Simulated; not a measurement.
# Where in k electrons pass: Rh(111) with the stacking steps - - - -

Electrons pass Rh(111) with the stacking steps - - - - along the stacking direction (PBE). Each point is one wave vector in the plane, which is kept on the way through; one spin is counted, at the Fermi level. The mesh has 18 × 18 points. The atoms stand where they were built, without relaxation.

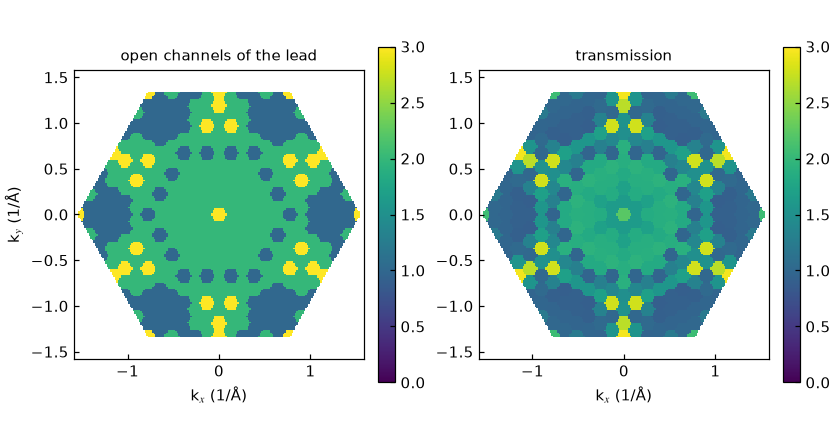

Averaged over the zone the lead offers 1.74 channels a cell and 1.4 pass, 83 %.

Values given without a source come from calculations.

Measured cost: 75 s on 4 threads of Arm Neoverse V1, shared host (SCF and transmission, PBE, Rh, 17 atoms, k-mesh 10×10×1, cutoff 420 eV).
